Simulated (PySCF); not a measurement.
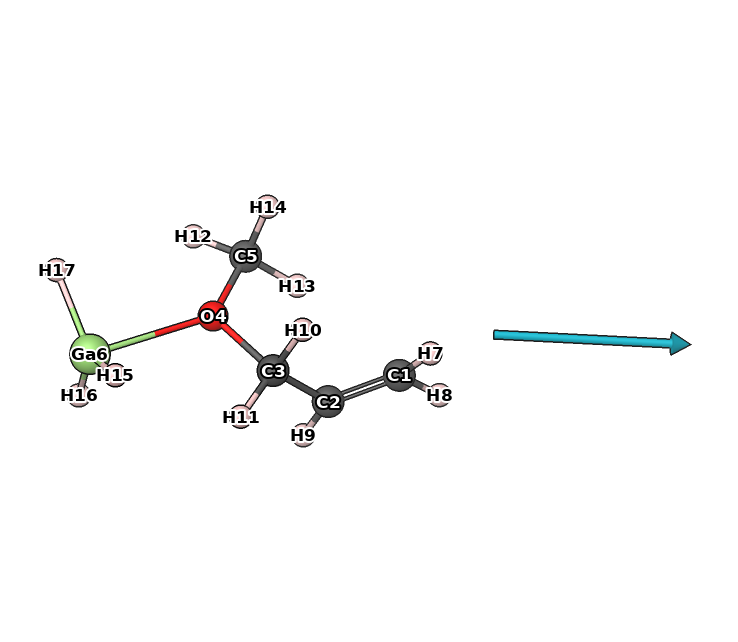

The arrow beside the molecule shows the direction of the dipole moment, from the negative to the positive end (its length means nothing). Geometry: a frame of a GFN2-xTB molecular-dynamics simulation, not a minimum. Method: PBE0/pcSseg-1, gas phase (PySCF 2.14.0).

Q: How large is the dipole moment?

A: 4.32 D; it points from the side of H17 to the side of H8 (the outermost atoms at the two ends).

Cost: the PBE0/pcSseg-1 NMR shielding run behind this (17 atoms in its input) took 64 s on one thread (processor not recorded).
